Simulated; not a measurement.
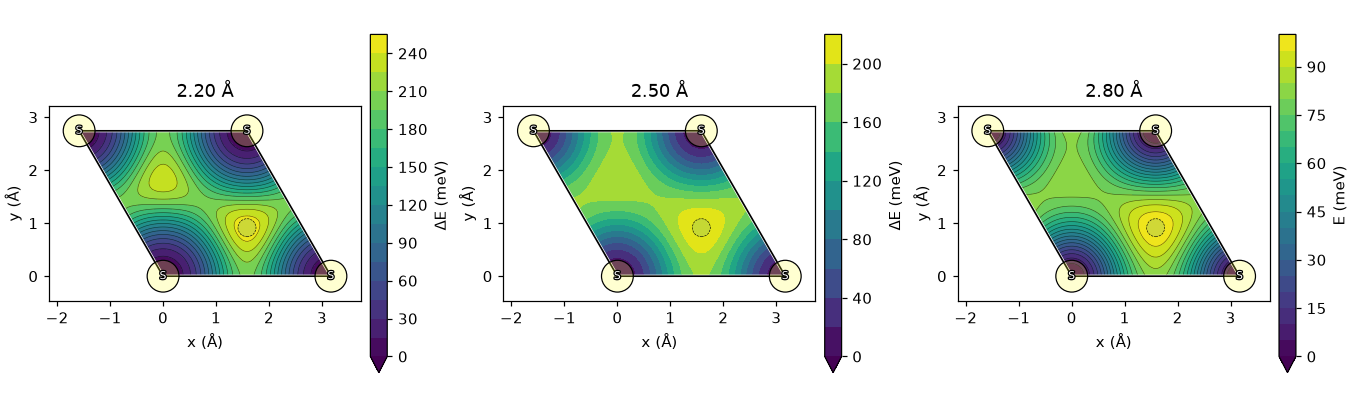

Three maps of one series, each from its own lowest grid point and on its own colour scale; the height changes from map to map. Cu on a two-dimensional sheet of WS₂ of the 1T type (3 atoms of substrate and one adsorbate in a 1 × 1 cell). Cu is moved over the surface cell at a fixed height above a rigid substrate; the origin of the map has the adsorbate above S2. Places are given modulo a cell vector. The map is drawn in real space over the plane of the surface. The grid has 6 × 6 points. Energies: meV, counted from the lowest grid point. With one adsorbate in each 1 × 1 cell, its nearest image is 3.2 Å away, so neighbouring adsorbates interact. At a fixed height the lowest place need not be the adsorption site. These are results of DFT PBE+D3(BJ), scalar-relativistic, plane waves, PAW, not measurements. Settings: cutoff 420 eV, k-mesh 9×9×1, gaussian smearing 0.1 eV, spin-polarised.

The picture shows filled contours, labelled circles for the atoms of the top layer and small ones for the second layer, the outline of one cell of the plane. Between grid points the surface is interpolated.

The span runs from the lowest to the highest grid point; passes are read from the interpolated surfaces.

| height | lowest grid point | span (meV) | easiest pass (meV) |
| --- | --- | --- | --- |
| 2.20 Å | the top site over a surface S atom | 250 | 200 |
| 2.50 Å | the top site over a surface S atom | 216 | 181 |
| 2.80 Å | the top site over a surface S atom | 100 | 81 |

Q: One more map of the series was computed, for the height 3.10 Å. What do you expect for it?

A: A straight line of ln(span) against the height through the 3 maps has the slope −1.5 per Å (a decay length of 0.65 Å) and gives 69.8 meV at 3.10 Å. The computed span is 45.2 meV, below the fit by 35 %. The lowest grid point is the top site over a surface S atom, as for 2.20 Å, 2.50 Å and 2.80 Å. The easiest pass out of the lowest well is about 34 meV.

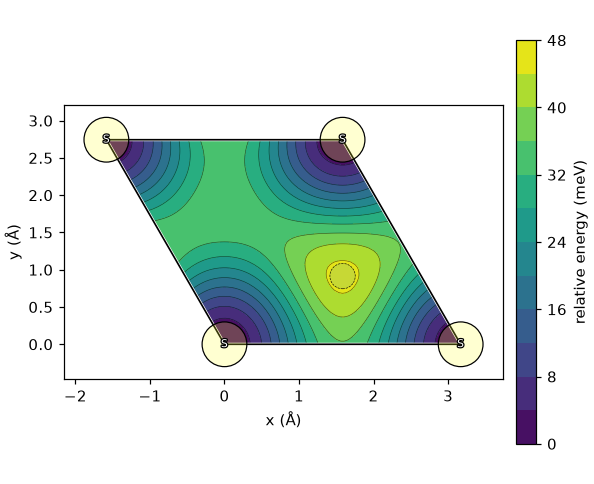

The map for 3.10 Å.

PAW datasets: the set soft_1.

Timing: 4 timed runs behind this (inputs of 4 atoms) took 6.4 to 7.3 min of wall time each, on one thread of Arm Neoverse V2. Launch command: `dft run input.yaml --threads 1 --pin off --max-ram 3072MiB --backend cpu --events-out ev --progress --plain --runs-dir out`. The hosts were shared with other jobs. The program was a development build.
